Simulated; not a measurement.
Run report: LaSb2Au, single-point calculation

System: LaSb2Au (P4/nmm, 8 atoms in the cell).
Method: DFT PBEsol, scalar-relativistic, plane waves, PAW, no spin polarisation.

The structure was built on a prototype by a generator; it need not be a known phase. Figures and captions count atoms from 1; the log counts them from 0 in places.

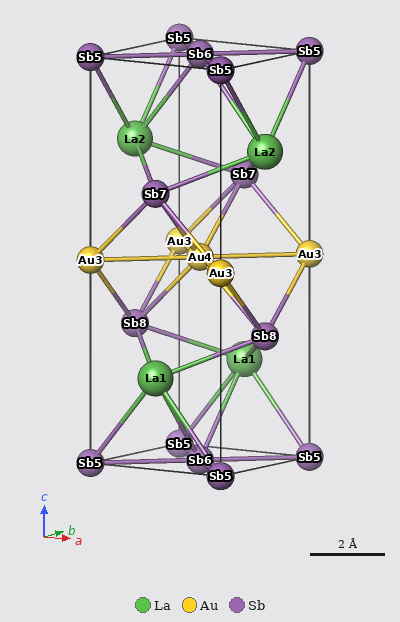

Fig. 1: The input geometry (ball-and-stick view of the cell of the calculation, seen at an oblique angle; atoms are numbered from 1 in the order of the input). An atom can appear more than once, as a periodic image. Near neighbours in the periodic cell (some may lie outside the picture): La has 8 Sb at 3.23 to 3.31 Å; Au has 4 Au at 3.04 Å and 4 Sb at 2.94 Å; Sb has 4 La at 3.31 Å and 4 Sb at 3.04 Å; Sb has 4 Au at 2.94 Å and 4 La at 3.23 Å.

**The input**
```yaml
crystal:
  lattice:
    - [4.30129231, 0.0, 0.0]
    - [0.0, 4.30129231, 0.0]
    - [0.0, 0.0, 11.20658998]
  atoms:
    - { symbol: La, position: [0.5, 0.0, 0.2246] }
    - { symbol: La, position: [0.0, 0.5, 0.7754] }
    - { symbol: Au, position: [0.0, 0.0, 0.5] }
    - { symbol: Au, position: [0.5, 0.5, 0.5] }
    - { symbol: Sb, position: [0.0, 0.0, 0.0] }
    - { symbol: Sb, position: [0.5, 0.5, 0.0] }
    - { symbol: Sb, position: [0.5, 0.0, 0.6793] }
    - { symbol: Sb, position: [0.0, 0.5, 0.3207] }
basis:
  ecutwfc: 420
kpoints:
  mp_grid: { grid: [4, 4, 2] }
hamiltonian:
  xc: pbesol
scf:
  occupations: { method: gaussian, width: 0.1 }
output:
  forces: true
  stress: true
  eigenvalues: true
```

Run on 8 threads of Arm Neoverse V2, 24 GiB of memory available, shared host.

Launched with:
```bash
dft run input.yaml --threads 8 --pin off --max-ram 14336MiB --backend cpu --events-out ev --progress --plain --runs-dir out
```

**Output**
```
Engine: dft, aarch64-unknown-linux-gnu
Pseudopotentials: kind: paw
Pseudopotential: La, paw, valence charge 11, recommended cutoff 420 eV (normal), La.paw
Pseudopotential: Au, paw, valence charge 19, recommended cutoff 420 eV (normal), Au.paw
Pseudopotential: Sb, paw, valence charge 15, recommended cutoff 420 eV (normal), Sb.paw
Functional definition: PBEsol
  exchange = pbesol_x
  correlation = pbesol_c
Crystal: 8 atoms, lattice volume = 207.334 Å³
Basis set: ecut = 420 eV, 4021 PW (Γ), exchange–correlation on 60×60×150 points (8 copies of the dense FFT grid, shifted against one another)
Bands: 72, of which v1, the nominal top of the filled ones, is band 60 counted from 1 (59 counted from 0)
Symmetry: 16 space group operations
Space group: P4/nmm (ITA 129), of the structure as read, at distance tolerance 5.9e-5 Å
k-points: 12 of 32
Non-local potential: La, projectors of the file, l = 0: 3, l = 1: 2, l = 2: 2, l = 3: 3
Non-local potential: Au, projectors of the file, l = 0: 3, l = 1: 2, l = 2: 2, l = 3: 1
Non-local potential: Sb, projectors of the file, l = 0: 2, l = 1: 2, l = 2: 2, l = 3: 2
PAW form: soft (Blöchl's): semilocal exchange-correlation on the pseudo side does not see the compensation charge
PAW frozen core: La, regenerated for the run's functional, and the local potential with it (the file was generated under x = pbe(κ = 0.804, μ = 0.2195149727645171), c = pbe(β = 0.06672455060314922))
PAW frozen core: Au, regenerated for the run's functional, and the local potential with it (the file was generated under x = pbe(κ = 0.804, μ = 0.2195149727645171), c = pbe(β = 0.06672455060314922))
PAW frozen core: Sb, regenerated for the run's functional, and the local potential with it (the file was generated under x = pbe(κ = 0.804, μ = 0.2195149727645171), c = pbe(β = 0.06672455060314922))
PAW one-centre angular grid: La, 590 points (default); XC on 64 Gauss nodes
PAW one-centre angular grid: Au, 590 points (default); XC on 64 Gauss nodes
PAW one-centre angular grid: Sb, 590 points (default); XC on 64 Gauss nodes
Initial density: superposition of atomic densities (neutral atoms: chi_scale 0, normalization atom), corrected by the library's trained network
Initial wavefunctions: pseudopotential atomic-orbital guess
Functional: x = pbesol(κ = 0.804, μ = 0.12345679012345678), c = pbesol(β = 0.046)
SCF iter   1: F=—  HF=-63975.054130 eV  |F-HF|=—  |Δ(HF+E_count)|=         —  Δρ=4.53e-3  dr2=3.90e-2  ethr=1.77e-3  ⟨swp⟩=6.6  Hψ=3214  notcnv=0
preconditioner: auto → Resta (q_TF=auto, 2.491 Å⁻¹)  ε∞=6.5  [insulator: Δε(μ)=0.160 eV  Ē_g=8.515 eV  σ=0.100 eV  W_gap=0.74  n_scr=56 (ndim 8)  ℏωp=20.0 eV  f_vac=0.000  D(μ)=1.54/eV (n_scr^D=4)  ε∞_Penn≈6.5]
SCF iter   2: F=—  HF=-63975.048509 eV  |F-HF|=—  |Δ(HF+E_count)|=   5.62e-3  Δρ=2.24e-3  dr2=1.00e-2  ethr=3.25e-5  ⟨swp⟩=2.2  Hψ=1761  notcnv=0  defer=84
SCF iter   3: F=—  HF=-63975.047683 eV  |F-HF|=—  |Δ(HF+E_count)|=   8.26e-4  Δρ=8.92e-4  dr2=1.50e-3  ethr=8.34e-6  ⟨swp⟩=2.1  Hψ=1163  notcnv=0  defer=48
automatic band count: iteration 3 solves 69 bands in place of 72: the levels show a gap, and the empty bands left out lie too high to hold charge; the band table lists the bands solved (type scf.n_extra_bands for more)
SCF iter   4: F=—  HF=-63975.047688 eV  |F-HF|=—  |Δ(HF+E_count)|=   5.21e-6  Δρ=2.28e-4  dr2=9.04e-5  ethr=1.25e-6  ⟨swp⟩=2.2  Hψ=1191  notcnv=0  defer=48
SCF iter   5: F=—  HF=-63975.047587 eV  |F-HF|=—  |Δ(HF+E_count)|=   1.01e-4  Δρ=4.07e-5  dr2=5.79e-6  ethr=7.54e-8  ⟨swp⟩=2.1  Hψ=1483  notcnv=0  defer=50
SCF iter   6: F=—  HF=-63975.047587 eV  |F-HF|=—  |Δ(HF+E_count)|=   3.47e-8  Δρ=1.71e-5  dr2=6.66e-7  ethr=4.82e-9  ⟨swp⟩=2.0  Hψ=1200  notcnv=0  defer=50
SCF iter   7: F=-63975.047587 eV  HF=-63975.047587 eV  |F-HF|=2.05e-8  |Δ(HF+E_count)|=   3.26e-8  Δρ=4.42e-6  dr2=5.18e-8  ethr=8.33e-11  ⟨swp⟩=13.0  Hψ=4588  notcnv=0
SCF 1 converged in 7 iterations: F = -63975.047587 eV  dr2 = 5.18e-8
  greatest PAW one-centre occupation: 1.001 electrons in one spin orbital (limit 2), on the Au atom at site 3 (counted from 0), in its partial waves of l = 0
```

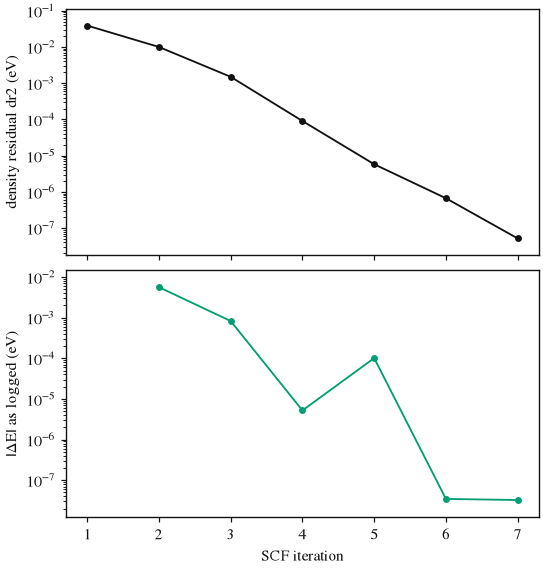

Fig. 2: Convergence of the self-consistent field: density residual dr2 and size of the energy change against the SCF iteration. The residual falls at every step.

```
SCF converged after 7 iterations
Free energy (F): -63975.047587 eV
Harris-Foulkes:  -63975.047587 eV  (|F-HF|=2.05e-8)
Internal energy: -63975.041455 eV  (E = F + TS)
E sigma→0 (E₀):  -63975.044521 eV
Entropy (-TS):   -0.006132 eV (-0.767 meV/atom)
Fermi energy:    12.812158 eV
--- Per-component energies (eV) ---
  E_band       = -1212.774025
  E_kinetic    = 2428.122760
  E_local      = -13120.631991  (includes V_loc(G=0)·N_el)
  E_nonlocal   = 1809.855699
  E_hartree    = 5873.619783
  E_xc         = -1282.410434
  E_vxc        = -1233.847417  (∫ρ·V_xc dr)
  E_paw        = -47793.217380  (= ΣΔE_a)
  E_vpaw       = -2843.532123  (= ΣTr[D̂ρ^β])
  E_aug_tail   = 0.002745  (compensation charges beyond the density's cutoff)
  E_ewald      = -11892.668041
  E_core_change = 2.285405  (= ΣΔE_core)
  E_smearing   = -0.006132  (= −TS)
  E_closure    = 0.000000  (closes the sum)
  Σ components = -63975.047587   (vs F -63975.047587, Δ=0.00e0)
--- Forces (eV/Å), atoms counted from 1 ---
  atom   1  La     0.00000000     0.00000000     0.97957121
  atom   2  La     0.00000000     0.00000000    -0.97957121
  atom   3  Au     0.00000000     0.00000000     0.00000000
  atom   4  Au     0.00000000     0.00000000    -0.00000000
  atom   5  Sb     0.00000000     0.00000000     0.00000000
  atom   6  Sb     0.00000000     0.00000000    -0.00000000
  atom   7  Sb     0.00000000     0.00000000    -0.66810171
  atom   8  Sb     0.00000000     0.00000000     0.66810171
  max |Σ_I F_I| component: 0.00e0 eV/Å
--- Stress (GPa, compression-positive) ---
       -0.170043       0.000000       0.000000
        0.000000      -0.170043       0.000000
        0.000000       0.000000      -4.249599
  P = ⅓ Tr σ = -1.5299 GPa (-15.299 kbar)
--- Band table (eV; the first three rows and the last of 12) ---
  k-point 0: bands = ["-92.3651", "-92.3618", "-43.7986", "-43.7884", "-43.7727", "-43.7727", "-43.7170", "-43.7170", "-19.4410", "-19.4399", "-15.9357", "-15.8444", "-15.7163", "-15.6853", "-15.6853", "-15.6702", "-15.6303", "-15.6260", "-15.6260", "-15.5573", "-15.5042", "-15.5041", "-15.4928", "-15.4928", "-15.4925", "-15.4925", "-15.4503", "-15.4501", "-15.4359", "-15.4348", "-3.4446", "-3.3033", "-3.1160", "-3.1160", "-3.1079", "-3.1079", "1.5235", "2.9352", "3.4610", "6.9866", "7.0416", "7.5380", "7.7782", "8.0874", "8.0874", "9.2322", "9.3054", "9.4650", "9.4650", "9.7151", "9.7354", "9.7354", "10.2425", "11.0177", "11.6650", "11.7498", "11.9573", "11.9573", "13.3776", "13.3776", "13.4323", "14.2554", "14.4016", "14.8258", "14.9592", "14.9592", "15.0598", "15.0598", "15.2132"]
  k-point 1: bands = ["-92.3651", "-92.3618", "-43.7986", "-43.7884", "-43.7727", "-43.7727", "-43.7170", "-43.7170", "-19.4409", "-19.4400", "-15.9357", "-15.8444", "-15.7163", "-15.6853", "-15.6853", "-15.6702", "-15.6304", "-15.6260", "-15.6260", "-15.5573", "-15.5042", "-15.5041", "-15.4928", "-15.4928", "-15.4925", "-15.4925", "-15.4503", "-15.4501", "-15.4359", "-15.4348", "-3.4324", "-3.3169", "-3.1167", "-3.1167", "-3.1072", "-3.1072", "1.5735", "2.7399", "3.6297", "6.9174", "6.9883", "7.6907", "7.7782", "8.0832", "8.0832", "8.9754", "9.2111", "9.4652", "9.4652", "9.7577", "9.7577", "10.2425", "10.4029", "11.0176", "11.1346", "11.8240", "11.8744", "11.8744", "13.1607", "13.4839", "13.4839", "14.2784", "14.4177", "14.9656", "14.9656", "15.0080", "15.0080", "15.0638", "15.2062"]
  k-point 2: bands = ["-92.3646", "-92.3622", "-43.7971", "-43.7899", "-43.7648", "-43.7646", "-43.7254", "-43.7252", "-19.4334", "-19.4327", "-15.8928", "-15.8240", "-15.7334", "-15.6770", "-15.6767", "-15.6766", "-15.6528", "-15.6348", "-15.6347", "-15.5731", "-15.5041", "-15.5040", "-15.4926", "-15.4924", "-15.4924", "-15.4921", "-15.4517", "-15.4515", "-15.4338", "-15.4330", "-3.3827", "-3.3182", "-3.3023", "-3.2696", "-3.0907", "-3.0850", "2.0287", "3.2404", "3.7300", "5.3918", "7.5333", "7.9100", "8.0161", "8.0642", "8.2974", "8.6741", "9.2016", "9.2464", "9.3872", "9.9301", "9.9535", "10.0727", "10.3079", "10.7075", "11.0365", "11.2255", "12.1125", "12.1868", "12.4346", "12.5908", "13.8729", "14.2054", "14.3841", "14.4558", "14.4645", "14.8047", "15.1100", "15.1143", "15.1153"]
  k-point 11: bands = ["-92.3634", "-92.3634", "-43.7935", "-43.7935", "-43.7781", "-43.7781", "-43.7124", "-43.7124", "-19.4145", "-19.4145", "-15.8232", "-15.8232", "-15.7731", "-15.7731", "-15.6909", "-15.6909", "-15.6203", "-15.6203", "-15.5763", "-15.5763", "-15.5020", "-15.5020", "-15.4948", "-15.4948", "-15.4932", "-15.4932", "-15.4467", "-15.4467", "-15.4275", "-15.4275", "-3.3815", "-3.3815", "-3.3632", "-3.3632", "-3.2162", "-3.2162", "3.7531", "3.7531", "4.1315", "4.1315", "7.3087", "7.3087", "7.7534", "7.7534", "8.4594", "8.4594", "8.4882", "8.4882", "9.2576", "9.2576", "9.7446", "9.7446", "10.5770", "10.5770", "11.0031", "11.0031", "11.1652", "11.1652", "11.7168", "11.7168", "14.5011", "14.5011", "14.7229", "14.7229", "15.0145", "15.0146", "15.2568", "15.2568", "15.2642"]
```

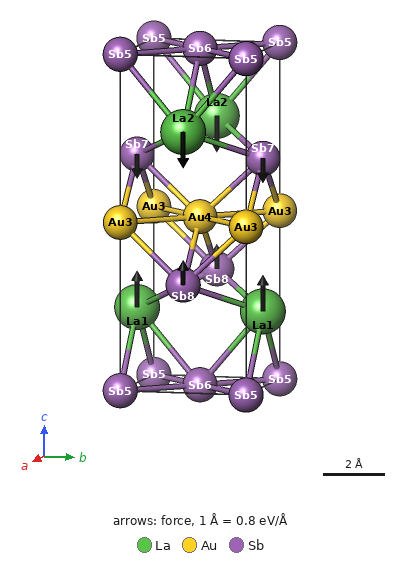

Fig. 3: Forces on the atoms as black arrows (ball-and-stick view of the cell of the calculation, seen slightly off an axis; atoms are numbered from 1 in the order of the input). The largest act on La1, La2 (0.98 eV/Å); Sb7, Sb8 (0.67 eV/Å). The geometry is not a stationary point of this energy.

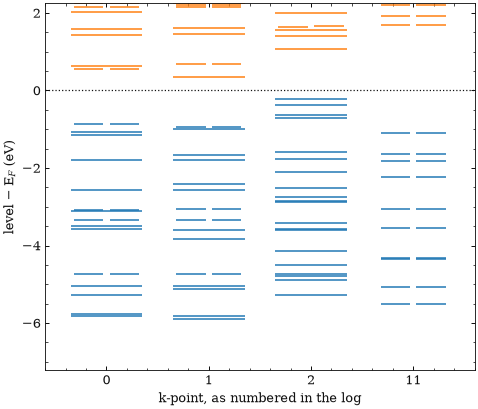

Fig. 4: Kohn–Sham levels near the Fermi level (dotted) at the few k-points that the log prints; levels within 0.02 eV of each other stand side by side. The system is metallic on the full mesh.

**Key numbers**

```json
{"quantity": "outcome", "value": "converged"}
{"quantity": "space group (tolerance 0.01 Å)", "value": "P4/nmm (129)"}
{"quantity": "electrons treated", "value": "120"}
{"quantity": "free energy", "value": "−63975.0476 eV"}
{"quantity": "Fermi energy", "value": "12.812 eV"}
{"quantity": "gap on the k-point mesh", "value": "none (metallic)"}
{"quantity": "pressure", "value": "−1.53 GPa"}
{"quantity": "largest force (length of the vector)", "value": "0.980 eV/Å"}
{"quantity": "wall time", "value": "1.4 s (CPU time 9 s)"}
{"quantity": "peak memory", "value": "1 GiB"}
```

**Notes**

Spin–orbit coupling is left out, which matters for Au.
